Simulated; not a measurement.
# Ti3P: a trial structure relaxed

Where does Ti3P go from the start given, AlF3 type (R-3c, No. 167)?

Method: DFT PBE, scalar-relativistic, plane waves, PAW.

## (1) The system as given

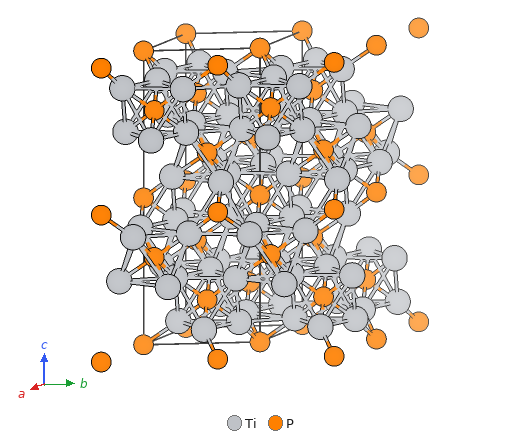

Start, viewed slightly off an axis; titanium light grey, phosphorus orange. 2×2×1 cells are drawn. Atoms on the faces are drawn again on the opposite ones. The cell drawn here is the conventional one.

Structure file:

```
CELL_PARAMETERS angstrom
2.83608 1.63741 4.77279
-2.83608 1.63741 4.77279
0.00000 -3.27482 4.77279
ATOMIC_POSITIONS crystal
Ti 0.17750 0.32250 0.75000
Ti 0.75000 0.17750 0.32250
Ti 0.32250 0.75000 0.17750
Ti 0.82250 0.67750 0.25000
Ti 0.25000 0.82250 0.67750
Ti 0.67750 0.25000 0.82250
P 0.50000 0.50000 0.50000
P 0.00000 0.00000 0.00000
```

## (2) A first look at the start

File input.yaml:

```yaml
crystal:
  lattice:
    - [2.8360808519, 1.6374120432, 4.7727946081]
    - [-2.8360808519, 1.6374120432, 4.7727946081]
    - [0.0, -3.2748240865, 4.7727946081]
  atoms:
    - { symbol: Ti, position: [0.1775, 0.3225, 0.75] }
    - { symbol: Ti, position: [0.75, 0.1775, 0.3225] }
    - { symbol: Ti, position: [0.3225, 0.75, 0.1775] }
    - { symbol: Ti, position: [0.8225, 0.6775, 0.25] }
    - { symbol: Ti, position: [0.25, 0.8225, 0.6775] }
    - { symbol: Ti, position: [0.6775, 0.25, 0.8225] }
    - { symbol: P, position: [0.5, 0.5, 0.5] }
    - { symbol: P, position: [0.0, 0.0, 0.0] }
basis:
  ecutwfc: 420
kpoints:
  mp_grid: { grid: [6, 6, 6] }
hamiltonian:
  xc: pbe
scf:
  occupations: { method: gaussian, width: 0.1 }
  lower_state_search: "off"
output:
  forces: true
  stress: true
  eigenvalues: true
```

Command:

```bash
$ dft run input.yaml --threads 1 --pin off --max-ram 2560MiB --backend cpu --events-out ev --progress --plain --runs-dir out
```

What it wrote (excerpt; [...] marks lines left out):

```text
[...]
SCF converged after 8 iterations
Free energy (F): -16501.788548 eV
[...]
E sigma→0 (E₀):  -16501.767850 eV
Entropy (-TS):   -0.041395 eV (-5.174 meV/atom)
Fermi energy:    12.098842 eV
[...]
--- Forces (eV/Å), atoms counted from 1 ---
  atom   1  Ti    -3.52705309     0.00000000     0.00000000
  atom   2  Ti     1.76352654    -3.05451757    -0.00000000
  atom   3  Ti     1.76352654     3.05451757     0.00000000
  atom   4  Ti     3.52705309     0.00000000    -0.00000000
  atom   5  Ti    -1.76352654     3.05451757     0.00000000
  atom   6  Ti    -1.76352654    -3.05451757    -0.00000000
  atom   7  P     -0.00000000     0.00000000     0.00000000
  atom   8  P     -0.00000000    -0.00000000    -0.00000000
[...]
--- Stress (GPa, compression-positive) ---
       48.103988       0.000000       0.000000
        0.000000      48.103988      -0.000000
        0.000000      -0.000000      51.798565
  P = ⅓ Tr σ = 49.3355 GPa (493.355 kbar)
--- Band table (eV; the first three rows and the last of 32) ---
[...]
```

Run time: 12 s. Hardware: 1 thread of Intel Xeon Platinum 8488C (Sapphire Rapids), shared host; peak memory 0.52 GiB.

The probe gives pressure 49.3 GPa, largest force 3.53 eV/Å, gap on this mesh none (metal). With stress or forces this large, a rough relaxation on a coarse mesh goes ahead of the careful one.

(Part 1 of 3 ends here.)
